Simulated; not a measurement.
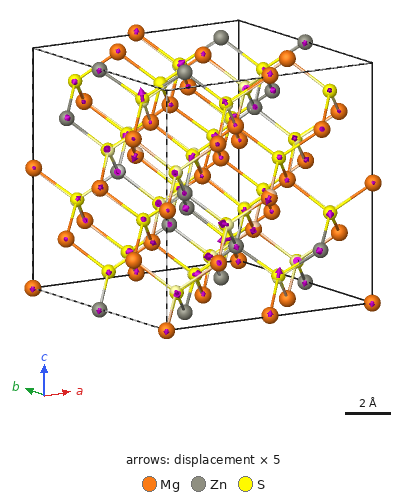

This is a relaxation of a crystal of Mg₂₂Zn₁₀S₃₂ (a generated structure, set up in P1). The starting structure is drawn faded, the final one solid; purple arrows show the displacements, magnified 5 times.

The picture is a ball-and-stick view of the cell of the calculation, seen from a free direction.

Level of theory: DFT, PBEsol, PAW, plane waves. (plane-wave cutoff 420 eV; k-point mesh 1 × 1 × 1; mesh shifted by (0.25, 0.25, 0.25); no spin polarisation; cell relaxed at fixed shape; force threshold 0.03 eV/Å; at most 80 steps)

> Which element moves most?

Sulfur: up to 0.15 Å, against 0.09 Å for magnesium.

> What happened in the run?

Over 4 geometry steps the energy falls by 18.8 meV per atom. The largest force component goes from 1.2 to 0.0075 eV/Å. Pressure: 0.13 GPa at the start and 0.00 GPa at the end. The largest move is that of an S atom, 0.15 Å along −a. By element the largest moves are S 0.15 Å, Mg 0.09 Å, Zn 0.09 Å. The cell doesn't change. Some distances before and after: S–Zn 2.471 → 2.335 Å, S–Zn 2.450 → 2.336 Å, Mg–S 2.364 → 2.467 Å, S–Zn 2.425 → 2.324 Å. Bond angles that change, for instance: Zn–S–Zn 108.1° → 114.3°, Mg–S–Mg 109.8° → 104.5°, Mg–S–Mg 110.0° → 104.6°. The space group stays P1 (No. 1).

The run behind this (64 atoms in its input) needed 93 s of wall time on 7 threads of Arm Neoverse V2. Launch command: `dft run in.yaml --threads 7 --pin off --max-ram 13300MiB --runs-dir r --events-out ev --progress --plain`. The host was shared with other jobs. The program was a development build.
